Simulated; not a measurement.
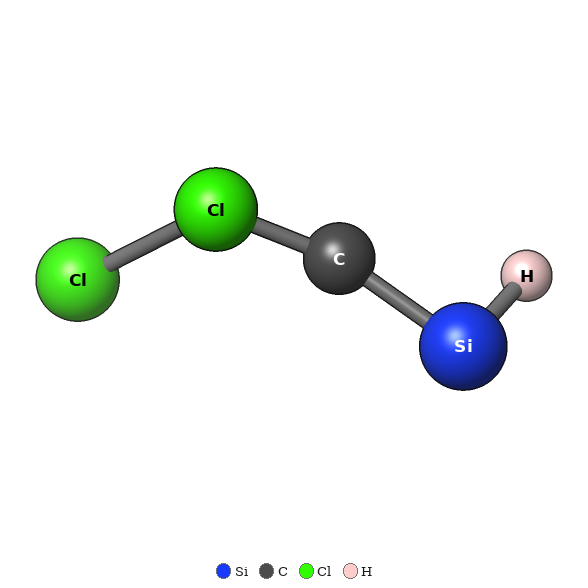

Charge +1, singlet. The geometry was computed by an optimisation with PBE0-D4/def2-TZVP. No frequency run is at hand to confirm it as a minimum. Method: RKS PBE0-D4/def2-TZVPP.

Predict the main results.

The species is CHCl₂Si⁺.
- HOMO energy (Kohn–Sham orbital): −13.42 eV
- LUMO energy (Kohn–Sham orbital): −9.59 eV
- HOMO–LUMO gap: 3.82 eV

Timing: the PBE0-D4/def2-TZVPP run behind this (5 atoms in its input) needed 2.8 s of wall time on 2 threads of Arm Neoverse V2. The host was shared, and the program was a development build.
